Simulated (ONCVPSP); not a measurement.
**Pseudopotential generation for Eu**

Europium (Eu, Z = 63), core [Kr] 4d10, reference valence 4f6 5s2 5p6 5d1 6s2, valence charge 17. Level asked for: ONCV potential, PBE, scalar-relativistic, made with ONCVPSP 4.0.1.

Input file:
```
# ATOM AND REFERENCE CONFIGURATION
# atsym  z   nc   nv     iexc    psfile
  Eu 63.00    9    5        4      upf
#
#   n    l    f
    1    0    2.00
    2    0    2.00
    2    1    6.00
    3    0    2.00
    3    1    6.00
    3    2   10.00
    4    0    2.00
    4    1    6.00
    4    2   10.00
    4    3    6.00
    5    0    2.00
    5    1    6.00
    5    2    1.00
    6    0    2.00
#
# PSEUDOPOTENTIAL AND OPTIMIZATION
# lmax
    3
#
#   l,   rc,      ep,       ncon, nbas, qcut
    0    1.75    0.00    3    7    7.80
    1    1.65    0.00    5    8    4.10
    2    2.50    0.00    3    6    3.90
    3    1.30    0.00    4    8   14.80
#
# LOCAL POTENTIAL
# lloc, lpopt,  rc(5),   dvloc0
    4    5    1.15    6.00
#
# VANDERBILT-KLEINMAN-BYLANDER PROJECTORs
# l, nproj, debl
    0    2    0.90
    1    3    2.20
    2    3    3.30
    3    2    1.20
#
# MODEL CORE CHARGE
# icmod, fcfact, rcfact
    0    0.00    0.00
#
# LOG DERIVATIVE ANALYSIS
# epsh1, epsh2, depsh
   -3.00    5.00    0.02
#
# OUTPUT GRID
# rlmax, drl
    6.00    0.01
#
# TEST CONFIGURATIONS
# ncnf
    4
# nvcnf
#   n    l    f
    5
    4    3    7.00
    5    0    2.00
    5    1    6.00
    5    2    0.00
    6    0    2.00
#
    5
    4    3    7.00
    5    0    2.00
    5    1    6.00
    5    2    0.00
    6    0    1.00
#
    5
    4    3    7.00
    5    0    2.00
    5    1    6.00
    5    2    0.00
    6    0    0.00
#
    5
    4    3    5.00
    5    0    2.00
    5    1    6.00
    5    2    0.00
    6    0    0.00
#
```

Hardware: 1 CPU thread, shared host.

Run as:
```bash
oncvpsp.x < Eu.dat > Eu.out
```

The program's output (extracts):
```
ONCVPSP  (Optimized Norm-Conservinng Vanderbilt PSeudopotential)
scalar-relativistic version 4.0.1

#   n    l    f        energy (Ha)
    1    0    2.00    -1.7778475E+03
    2    0    2.00    -2.9215395E+02
    2    1    6.00    -2.6030477E+02
    3    0    2.00    -6.4513858E+01
    3    1    6.00    -5.4604160E+01
    3    2   10.00    -4.1361245E+01
    4    0    2.00    -1.3015677E+01
    4    1    6.00    -9.7510800E+00
    4    2   10.00    -5.2029093E+00
    4    3    6.00    -3.0734117E-01
    5    0    2.00    -1.7721844E+00
    5    1    6.00    -9.7881682E-01
    5    2    1.00    -9.6990069E-02
    6    0    2.00    -1.4919075E-01

Reference configufation results
  iterations    32
  all-electron total energy (Ha)   -1.08439384D+04

Begin loop to  construct optimized pseudo wave functions
and semi-local pseudopoentials for all angular momenta

Calculating optimized projector #   1

 for l=   0

    Fraction of norm inside rc  0.821270
    Optimizing pswf for qcut=   7.79 a_B^-1,  ecut=  30.36 Ha
    Residual kinetic energy error=  2.17D-07 Ha
 ERROR pspot:  first pseudo wave function has node,          program will stop
 ERROR pspot: try changing psp parameters for this l
```

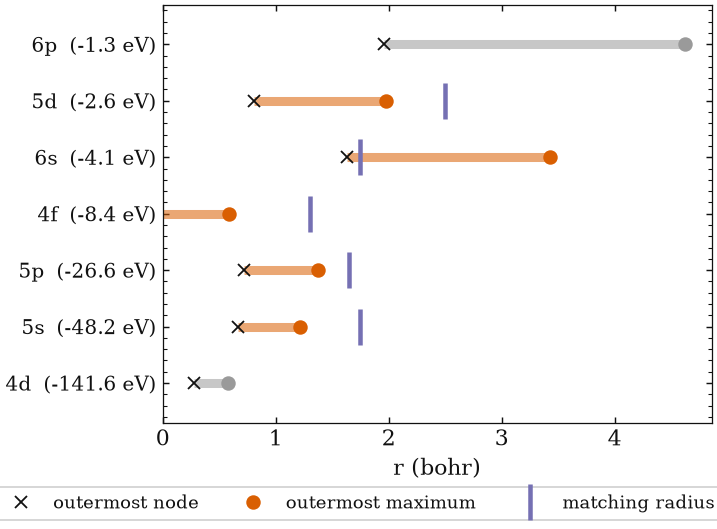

Outer shells of the all-electron reference atom: each bar runs from the outermost node (or the nucleus) to the outermost maximum of u(r); the tick is the radius chosen for the pseudo-wave. Shells without a tick have no pseudo-wave of their own. Levels, nodes and maxima are from ld1.x, scalar-relativistic.

- Radii against the shells: 5s: 1.75 bohr, outside the maximum; 5p: 1.65 bohr, outside the maximum; 4f: 1.30 bohr, outside the maximum; 6s: 1.75 bohr, between node and maximum; 5d: 2.50 bohr, outside the maximum.

What the run reported:

```
quantity                value
 outcome  ended with an error
```

Diagnosis:

The generator stopped with the message “ERROR pspot: first pseudo wave function has node, program will stop”. In words: the optimised pseudo-wave of the first projector has a node, so the radial equation cannot be inverted for a potential. It was at work on the s channel when it stopped.

Run time: the ONCVPSP run behind this lasted 0.23 s of wall time on one thread (processor not recorded).
